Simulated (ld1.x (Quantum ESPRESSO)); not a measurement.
**Pseudopotential generation for Ni: TM, LDA (PW92)**

Do these settings give a usable potential? It is generated, then checked for transferability, scattering, ghosts and hardness.

The numbers are computed with ld1.x (Quantum ESPRESSO) 7.5 (LDA (PW92), scalar-relativistic, spin-unpolarised reference atom).

**1. Starting point**

Typed settings, in words:

| Property | Result |
| --- | --- |
| element | nickel (Ni, Z = 28) |
| type | norm-conserving Troullier–Martins (Kleinman–Bylander form) |
| frozen core | [Ne] |
| valence charge | 18 |
| reference configuration | 3s2 3p6 3d8 4s2 4p0 |
| partial waves | 3s (bound): rc 0.75 bohr; 3p (bound): rc 0.80 bohr; 3d (bound): rc 0.85 bohr |
| occupied shells without a wave | 4s |
| local potential | all-electron potential smoothed inside 0.70 bohr (lloc = -1) |
| core correction | a·sin(br)/r model core inside 0.50 bohr |

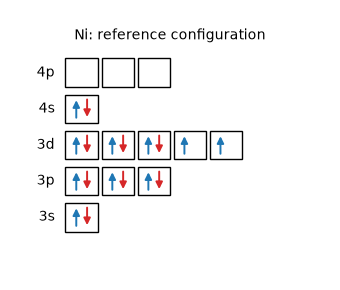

The outer shells as boxes. The arrows follow Hund's rule for the drawing; the calculation itself is spin-unpolarised.

The nodes and maxima of the atom's own shells, from an earlier all-electron run, set the scale for the radii.

All-electron outer shells of the reference configuration (LDA (PW92), scalar-relativistic, ld1.x):

```csv
shell,level (eV),outermost node (bohr),outermost maximum (bohr)
2s,-979.83,0.07,0.21
2p,-844.15,–,0.16
3s,-110.50,0.30,0.64
3p,-71.26,0.27,0.65
3d,-9.14,–,0.63
4s,-5.86,0.92,2.21
4p,-1.34,1.00,3.14
```

**2. Generating the potential**

Ni.in

```
 &input
   title='Ni', zed=28., rel=1, dft='PW', iswitch=3,
   config='[Ar] 3d8 4s2 4p0',
   nld=3, rlderiv=0.95, eminld=-10.0, emaxld=5.0, deld=0.04
 /
 &inputp
   pseudotype=2, tm=.true., lloc=-1, rcloc=0.70,
   nlcc=.true., rcore=0.50,
   file_pseudopw='Ni.UPF', file_wfcaegen='ae.wfc', file_wfcncgen='nc.wfc', file_beta='beta', file_chi='chi'
 /
3
3S  1  0   2.00   0.00  0.75  0.75  0.0
3P  2  1   6.00   0.00  0.80  0.80  0.0
3D  3  2   8.00   0.00  0.85  0.85  0.0
 &test
   configts(1)='3s2 3p6 3d8 4s2 4p0'
 /
```

Command:

```sh
$ ld1.x < Ni.in > Ni.out
```

Output in Ni.out (without the banner and most projector matrices):

```text
     Program LD1 v.7.5
     --------------------------- All-electron run ----------------------------

     Ni
     scalar relativistic calculation

     atomic number is 28.00
     dft =PW   lsd =0 sic =0 latt =0  beta=0.20 tr2=1.0E-14
     Exchange-correlation= PW
                           (   1   4   0   0   0   0   0)
     mesh =1195 r(mesh) =  98.77016 a.u. xmin = -7.00 dx = 0.01250
     1 Ry =  13.60569312 eV, c = 137.03599908

     n l     nl                  e(Ry)          e(Ha)          e(eV)
     1 0     1S 1( 2.00)      -602.3299      -301.1649     -8195.1153
     2 0     2S 1( 2.00)       -72.0161       -36.0081      -979.8293
     2 1     2P 1( 6.00)       -62.0442       -31.0221      -844.1544
     3 0     3S 1( 2.00)        -8.1217        -4.0608      -110.5009
     3 1     3P 1( 6.00)        -5.2375        -2.6187       -71.2598
     3 2     3D 1( 8.00)        -0.6718        -0.3359        -9.1403
     4 0     4S 1( 2.00)        -0.4307        -0.2153        -5.8596
     4 1     4P 1( 0.00)        -0.0983        -0.0492        -1.3374

     final scf error:  6.5E-15 reached in  34 iterations

     Etot =   -3036.119779 Ry,   -1518.059890 Ha,  -41308.514003 eV

     Ekin =    3076.951429 Ry,    1538.475714 Ha,   41864.056897 eV
     Encl =   -7292.255387 Ry,   -3646.127694 Ha,  -99216.188971 eV
     Eh   =    1300.594402 Ry,     650.297201 Ha,   17695.488315 eV
     Exc  =    -121.410223 Ry,     -60.705112 Ha,   -1651.870243 eV

     normalization and overlap integrals

     s(1S/1S) =  1.000000  <r> =   0.0542  <r2> =    0.0039  r(max) =   0.0353
     s(2S/2S) =  1.000000  <r> =   0.2454  <r2> =    0.0711  r(max) =   0.2055
     s(2P/2P) =  1.000000  <r> =   0.2155  <r2> =    0.0570  r(max) =   0.1641
     s(3S/3S) =  1.000000  <r> =   0.7415  <r2> =    0.6357  r(max) =   0.6410
     s(3P/3P) =  1.000000  <r> =   0.7794  <r2> =    0.7184  r(max) =   0.6491
     s(3D/3D) =  1.000000  <r> =   1.0110  <r2> =    1.3883  r(max) =   0.6252
     s(4S/4S) =  1.000000  <r> =   2.7829  <r2> =    9.0566  r(max) =   2.2096
     s(4P/4P) =  1.000000  <r> =   4.2187  <r2> =   21.6092  r(max) =   3.1355

     ------------------------ End of All-electron run ------------------------

     --------------------- Generating NC pseudopotential ---------------------

      Generating local potential from pseudized AE potential:
      Matching radius rcloc =   0.7000

      Local pseudo, rcloc= 0.700 Estimated cut-off energy=    50.22 Ry

      Computing core charge for nlcc:

       r > 0.51 : true rho core
       r < 0.51 : rho core = a sin(br)/r    a=   9.38  b=   5.45

      Integrated core pseudo-charge :   3.02

      Wfc   3S  rcut= 0.754  Using Troullier-Martins method

      Wfc   3P  rcut= 0.793  Using Troullier-Martins method

      Wfc   3D  rcut= 0.855  Using Troullier-Martins method

     ------------------- End of pseudopotential generation -------------------

     [... the all-electron block is printed once more ...]


     Computing logarithmic derivative in   0.95034
     Computing logarithmic derivative in   0.95034
     Computing the partial wave expansion
     R is outside the sphere for l=    0 j= 0.00
     R is outside the sphere for l=    1 j= 0.00
     R is outside the sphere for l=    2 j= 0.00

     ---------------------- Testing the pseudopotential ----------------------

     Ni
     scalar relativistic calculation

     atomic number is 28.00   valence charge is 18.00
     dft =PW   lsd =0 sic =0 latt =0  beta=0.20 tr2=1.0E-14
     mesh =1195 r(mesh) =  98.77016 xmin = -7.00 dx = 0.01250

     n l     nl             e AE (Ry)        e PS (Ry)    De AE-PS (Ry)
     1 0     3S   1( 2.00)       -8.12167       -8.12193        0.00026
     2 1     3P   1( 6.00)       -5.23750       -5.23767        0.00017
     3 2     3D   1( 8.00)       -0.67180       -0.67177       -0.00003
     2 0     4S   1( 2.00)       -0.43067       -0.44324        0.01257  !
     3 1     4P   1( 0.00)       -0.09830       -0.09897        0.00067

     eps = 3.8E-15  iter = 12

     Etot =   -3036.119779 Ry,   -1518.059890 Ha,  -41308.514003 eV
     Etotps =  -342.974820 Ry,    -171.487410 Ha,   -4666.410150 eV

     Ekin =     200.337977 Ry,     100.168988 Ha,    2725.737033 eV
     Encl =    -817.671149 Ry,    -408.835575 Ha,  -11124.982729 eV
     Ehrt =     295.525858 Ry,     147.762929 Ha,    4020.834134 eV
     Ecxc =     -37.605048 Ry,     -18.802524 Ha,    -511.642739 eV
     (Ecc =      -2.698825 Ry,      -1.349413 Ha,     -36.719388 eV)
     Epseu=      16.437542 Ry,       8.218771 Ha,     223.644151 eV

     ---------------------- End of pseudopotential test ----------------------
```

Wall time 2.2 s (1 thread of Intel Xeon 6975P-C, shared host). (Generation and the later configuration tests together.)

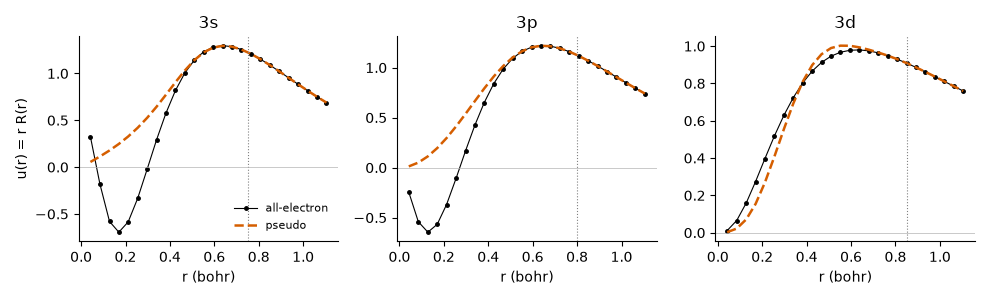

Bound waves of the atom and their pseudo partners (3s, 3p, 3d), with the matching radii dotted. The curves join 26 sampled radii, too few to resolve the innermost nodes.

(Part 1 of 2 ends here.)
